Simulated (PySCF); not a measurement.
C3H5···AlH3 (doublet)

```xyz
12

C    -1.5844    0.7400    0.1969
C    -0.6973    0.2219   -0.7469
C    -0.1312   -1.0473   -0.6915
Al    1.5370    0.0950    0.6808
H    -1.8878    0.1514    1.0664
H    -1.9793    1.7524    0.0981
H    -0.4201    0.8649   -1.5897
H    -0.4214   -1.7620    0.0859
H     0.4791   -1.4260   -1.5136
H     2.4474   -1.1824    0.3328
H     1.8836    1.4692   -0.0547
H     0.7792    0.1218    2.0861
```

Geometry: PBE0-D3(BJ)/def2-SVP.

Theory: DFT single point, gas phase, functional B3LYP (PySCF 2.14.0, density-fitted response routines).

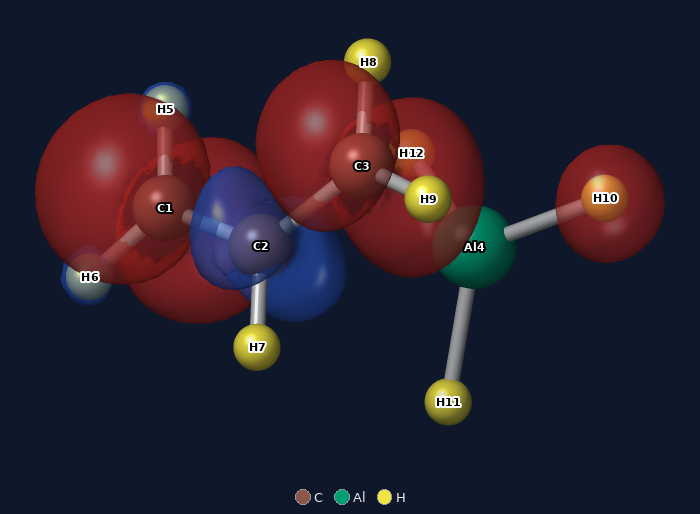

Figure 1. Isosurfaces of the spin density (α minus β) at +0.02 (red) and −0.02 e/Å³ (blue), seen from one side.

### Which atoms carry the spin?

The unpaired spin (1 electron) lies mostly on C1 (about 0.5) and C3 (about 0.3), in electrons by Hirshfeld's partition.

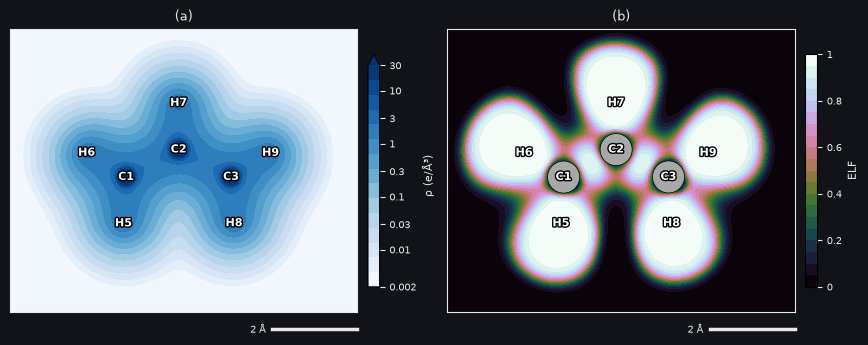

Figure 2. (a) electron density; (b) electron localisation function on the plane of atoms C2, C1 and H6. Grey discs cover the atomic cores in the ELF map.

### Describe what can be read from this map.

The section cuts through C and H sites.
C–C (1.39 Å): ρ at the midpoint is about 2.1 e/Å³; the ELF peaks at about 0.95 between the atoms: a covalent bond.
C–H (1.09 Å): ρ is about 2 e/Å³ halfway; the ELF climbs to about 1 towards the hydrogen, as it does in any bond to H; an ordinary covalent bond to hydrogen.

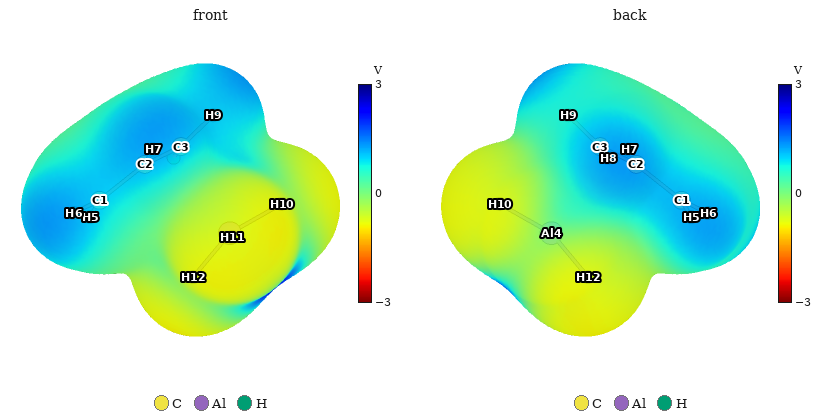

Figure 3. The electrostatic potential painted on the density surface at 0.002 e/bohr³, seen from the front and from behind; red is negative and blue positive.

### Describe the electrostatic potential map.

The most negative region (about −0.9 V) lies over H11 and H12, the most positive (about +2.1 V) over Al4.

### How polar is the complex by this calculation?

Its dipole moment is 3.06 D.

Cost: the PySCF run behind this (12 atoms in its input) took 30 s (wall time) on one thread of Intel Xeon at 2.7 GHz, with a peak memory of 0.66 GiB. The host was shared with other jobs, which can slow a run.
